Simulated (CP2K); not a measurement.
# Be2H4O2 ((HBe-mu-OH)2): a chain of runs

We compute a structure relaxation (AM1), then vibrational wavenumbers of Be2H4O2 ((HBe-mu-OH)2). 

The results are computed with CP2K 2026.2.

4 further runs of the same task are left out: 4 set aside as unsound or not needed.

### 1 The molecule

Be2H4O2: 8 atoms, total charge 0, spin state singlet. The shape comes from GFN2-xTB, which is rough for such elements, and wasn't checked as a minimum. The run starts from this shape.

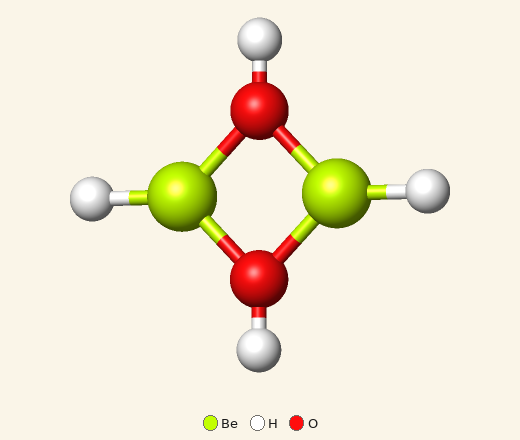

Viewed from a chosen angle; beryllium green, hydrogen white, oxygen red.

### 2 A structure relaxation at AM1 (run 1)

Contents of molecule.xyz:

```xyz
8

Be    -0.787650     0.486090     0.595720
H     -1.714990     1.037580     1.295880
O     -0.578040     0.228490    -0.947650
Be     0.787800    -0.487220    -0.595490
H      1.697460    -1.070810    -1.292530
O      0.586650    -0.212280     0.945650
H     -1.066750     0.408030    -1.742090
H      1.075530    -0.389870     1.740500
```

Contents of run.inp:

```
&GLOBAL
 PROJECT_NAME run
 RUN_TYPE GEO_OPT
 PRINT_LEVEL LOW
&END GLOBAL
&MOTION
 &GEO_OPT
  OPTIMIZER BFGS
  MAX_ITER 100
  MAX_FORCE 1.0E-04
  RMS_FORCE 6.7E-05
 &END GEO_OPT
 &PRINT
  &TRAJECTORY
   &EACH
    GEO_OPT 1
   &END EACH
  &END TRAJECTORY
  &FORCES ON
   &EACH
    GEO_OPT 1
   &END EACH
  &END FORCES
  &RESTART OFF
  &END RESTART
  &RESTART_HISTORY OFF
  &END RESTART_HISTORY
 &END PRINT
&END MOTION
&FORCE_EVAL
 METHOD QS
 &DFT
  &QS
   METHOD AM1
   EPS_DEFAULT 1.0E-10
   &SE
    &COULOMB
     CUTOFF [angstrom] 50
     RC_RANGE [angstrom] 0
    &END COULOMB
    &EXCHANGE
     CUTOFF [angstrom] 50
     RC_RANGE [angstrom] 0
    &END EXCHANGE
   &END SE
  &END QS
  &POISSON
   PERIODIC NONE
   POISSON_SOLVER ANALYTIC
  &END POISSON
  &SCF
   SCF_GUESS ATOMIC
   EPS_SCF 1.0E-07
   MAX_SCF 80
   ADDED_MOS 2
   &DIAGONALIZATION
    ALGORITHM STANDARD
   &END DIAGONALIZATION
   &MIXING
    METHOD DIRECT_P_MIXING
    ALPHA 0.4
   &END MIXING
  &END SCF
  &PRINT
   &MOMENTS
    PERIODIC F
    REFERENCE COM
    MAX_MOMENT 1
   &END MOMENTS
   &MULLIKEN OFF
   &END MULLIKEN
   &HIRSHFELD OFF
   &END HIRSHFELD
  &END PRINT
 &END DFT
 &SUBSYS
  &CELL
   ABC 19.4 18.1 19.5
   PERIODIC NONE
  &END CELL
  &TOPOLOGY
   COORD_FILE_NAME molecule.xyz
   COORD_FILE_FORMAT XYZ
   &CENTER_COORDINATES
   &END CENTER_COORDINATES
  &END TOPOLOGY
 &END SUBSYS
&END FORCE_EVAL
```

Launch:

```bash
OMP_NUM_THREADS=1 cp2k.psmp -i run.inp -o run.out
```

The log of the run:

```text
CP2K| version string:                                       CP2K version 2026.2
[...]
 GLOBAL| Method name                                                        CP2K
[...]
 GLOBAL| Run type                                                        GEO_OPT
[...]
                             - Atoms:                                          8
[...]
                             - Spherical basis functions:                     20
[...]
 Number of electrons:                                                         20
[...]
     1 P_Mix/Diag. 0.40E+00    0.0     0.72100827       -22.1939861594 -2.22E+01
[...]
  *** SCF run converged in    16 steps ***
[...]
 ENERGY| Total FORCE_EVAL ( QS ) energy [hartree]            -27.536852855351960
[...]
 OPT| Step number                                                              0
[...]
 OPT| Total energy [hartree]                                      -27.5368528554
[...]
 OPT| Step number                                                             32
[...]
 OPT| Total energy [hartree]                                      -27.6405637214
[...]
 OPT| Step number                                                             33
[...]
 OPT| Total energy [hartree]                                      -27.6405638298
[...]
 ***                    GEOMETRY OPTIMIZATION COMPLETED                      ***
[...]
    10 DIIS/Diag.  0.27E-07    0.0     0.00000004       -27.6405638298 -5.33E-14
  *** SCF run converged in    10 steps ***
  Core-core repulsion energy [eV]:                            960.25179608590611
  Core Hamiltonian energy [eV]:                             -1251.51680340822145
  Two-electron integral energy [eV]:                         -921.74597012456513
  Electronic energy [eV]:                                   -1712.38978847050430
  Total energy [eV]:                                         -752.13799238459808
  Atomic reference energy [eV]:                               747.07173287552087
  Heat of formation [kcal/mol]:                              -116.83072899436441
[...]
 SE_DIPOLE| Moment [Debye]          0.01191268       0.05895037      -0.03234245
 SE_DIPOLE| Derivative [a.u.]       0.00000000       0.00000000       0.00000000
 ENERGY| Total FORCE_EVAL ( QS ) energy [hartree]            -27.640563829809718
[...]
```

It took 0.93 s on 1 thread of Arm Neoverse V1, shared host.

The path in brief:

```csv
step,energy from the first frame kept (eV),largest force (eV/Å)
1,0.0000,2.9413
3,-0.4145,0.1340
5,-0.4199,0.0655
7,-0.3988,2.3657
9,-0.4299,0.3830
11,-0.4420,0.3687
13,-0.4061,3.1117
15,-0.5319,0.3740
17,-0.5585,0.3227
19,-0.5807,1.1000
21,-0.5977,0.2595
23,-0.6060,0.2815
25,-0.6126,0.1601
27,-0.6141,0.0704
29,-0.6144,0.0315
31,-0.6144,0.0105
33,-0.6145,0.0029
34,-0.6145,0.0029
```

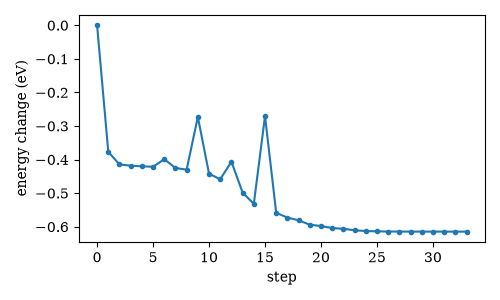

Energy along the run.

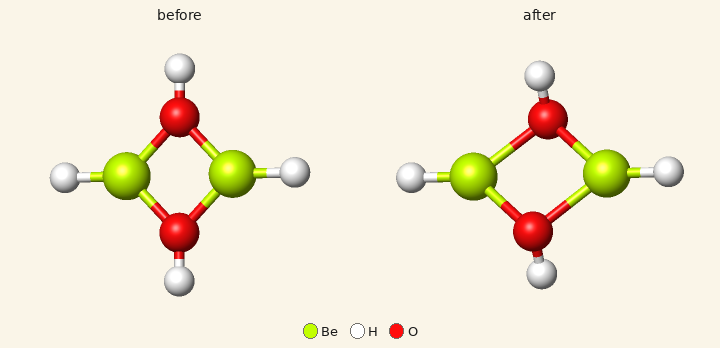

Before and after, at one scale.

After the run. Bond lengths: Be1–O3 1.838 Å, O3–Be4 1.838 Å, Be1–O6 1.837 Å, Be4–O6 1.837 Å, Be1–H2 1.286 Å, Be4–H5 1.286 Å, O3–H7 0.952 Å, O6–H8 0.951 Å. Some angles: Be1–O3–Be4 97.8°, O3–Be1–O6 82.1°, O3–Be4–O6 82.1°, Be1–O6–Be4 97.9°, Be1–O3–H7 113.3°, Be4–O3–H7 113.3°, H2–Be1–O3 139.0°, H2–Be1–O6 138.9°, O3–Be4–H5 139.0°, H5–Be4–O6 138.9°.

### 3 The harmonic vibrations at AM1 (run 2)

Contents of molecule.xyz:

```xyz
8

Be     8.721511     9.685592    10.499451
H      7.812198    10.265044    11.199900
O      9.322604     9.652385     8.763166
Be    10.702317     8.461659     8.999021
H     11.631759     7.904907     8.306628
O     10.081243     8.472295    10.727338
H      8.666489     9.349827     8.143754
H     10.732008     8.741221    11.367092
```

Contents of mol.inp:

```
&FORCE_EVAL
    METHOD QS
    &DFT
        &QS
            METHOD AM1
            EPS_DEFAULT 1.0E-10
            &SE
                &COULOMB
                    CUTOFF [angstrom] 50
                    RC_RANGE [angstrom] 0
                &END COULOMB
                &EXCHANGE
                    CUTOFF [angstrom] 50
                    RC_RANGE [angstrom] 0
                &END EXCHANGE
            &END SE
        &END QS
        &POISSON
            PERIODIC NONE
            POISSON_SOLVER ANALYTIC
        &END POISSON
        &SCF
            SCF_GUESS ATOMIC
            EPS_SCF 1.0E-08
            MAX_SCF 80
            ADDED_MOS 2
            &DIAGONALIZATION
                ALGORITHM STANDARD
            &END DIAGONALIZATION
            &MIXING
                METHOD DIRECT_P_MIXING
                ALPHA 0.4
            &END MIXING
        &END SCF
        &PRINT
            &MOMENTS
                PERIODIC F
                REFERENCE COM
                MAX_MOMENT 1
            &END MOMENTS
            &MULLIKEN OFF
            &END MULLIKEN
            &HIRSHFELD OFF
            &END HIRSHFELD
        &END PRINT
    &END DFT
    &SUBSYS
        &CELL
            ABC 19.8 18.4 19.2
            PERIODIC NONE
        &END CELL
        &TOPOLOGY
            COORD_FILE_NAME molecule.xyz
            COORD_FILE_FORMAT XYZ
            &CENTER_COORDINATES
            &END CENTER_COORDINATES
        &END TOPOLOGY
    &END SUBSYS
&END FORCE_EVAL

&VIBRATIONAL_ANALYSIS
    DX 0.005
    INTENSITIES T
    NPROC_REP 1
    &PRINT
        &PROGRAM_RUN_INFO ON
        &END PROGRAM_RUN_INFO
    &END PRINT
&END VIBRATIONAL_ANALYSIS

&GLOBAL
    PROJECT mol
    RUN_TYPE VIBRATIONAL_ANALYSIS
    PRINT_LEVEL LOW
&END GLOBAL
```

Launch:

```bash
OMP_NUM_THREADS=1 cp2k.psmp -i mol.inp -o mol.out
```

The log of the run:

```text
CP2K| version string:                                       CP2K version 2026.2
[...]
 GLOBAL| Method name                                                        CP2K
[...]
 GLOBAL| Run type                                           VIBRATIONAL_ANALYSIS
[...]
                             - Atoms:                                          8
[...]
                             - Spherical basis functions:                     20
[...]
  Dipole moment [Debye]
    X=   -0.00179534 Y=    0.00267974 Z=   -0.01644499     Total=     0.01675834
 VIB|
[...]
 VIB|Frequency (cm^-1) -2.4171985853E+01    2.9578105438E+02    3.8627998637E+02
 VIB|IR int (KM/Mole)   3.7565769145E+01    1.4261952952E-01    1.3405154831E+02
[...]
 VIB|Frequency (cm^-1)  9.2532983707E+02    9.4728166832E+02    2.0556223815E+03
 VIB|IR int (KM/Mole)   1.1854085020E+00    3.6218018665E+02    1.7281256345E+02
[...]
 VIB|Frequency (cm^-1)  2.0628776534E+03    3.5718688198E+03    3.5741183275E+03
 VIB|IR int (KM/Mole)   2.0216808549E-02    1.0455270290E+02    6.8653000973E+01
[...]
```

Run time: 1.3 s. Hardware: 1 thread of Arm Neoverse V1, shared host.

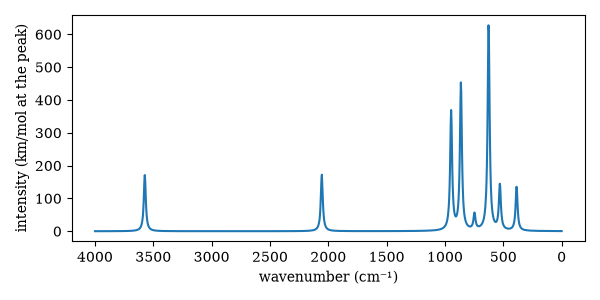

Harmonic infrared spectrum, unscaled, lines broadened by 10 cm⁻¹.

### 4 What came out

```
                               quantity                 value
    run 1, AM1: total energy at the end          -27.64056 Eh
              run 1, AM1: dipole moment                0.07 D
          run 1, AM1: heat of formation       -116.8 kcal/mol
 run 2, AM1: lowest harmonic wavenumber  24i cm⁻¹ (imaginary)
run 2, AM1: highest harmonic wavenumber             3574 cm⁻¹
```

In words: The optimisation (run 1, AM1) took 33 steps. 1 mode is imaginary (lowest 24i cm⁻¹); so small a value may be numerical noise or a very soft motion.
